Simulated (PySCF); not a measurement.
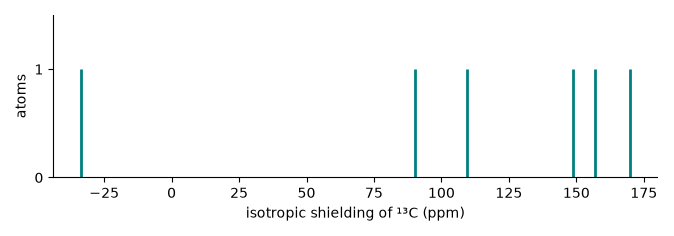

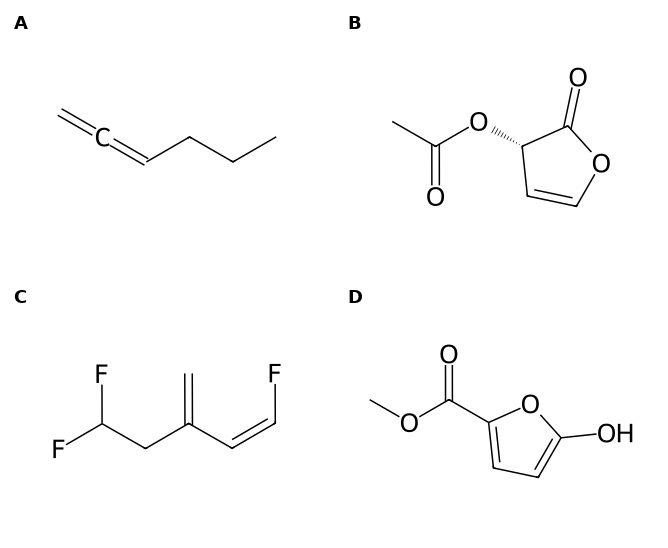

The sticks are computed shieldings of one of the molecules, for one fixed geometry (GFN2-xTB) with near-equal lines merged to their mean. Low shielding means a high chemical shift. Method: GIAO PBE0/pcSseg-1 NMR shielding, non-relativistic, gas phase (PySCF 2.14.0).

Question: Match the spectrum to a structure.

Answer: A, `C=C=CCCC`. Its 6 C atoms give lines at −33.7, 90.2, 109.6, 148.8, 156.9, 169.8 ppm.

Cost: 4 timed runs behind this (PBE0/pcSseg-1 NMR shielding; inputs of 16 atoms) needed 18 to 38 s of wall time each, on one thread of Arm Neoverse V1 or Arm Neoverse V2. The hosts were shared with other jobs, which can slow a run.
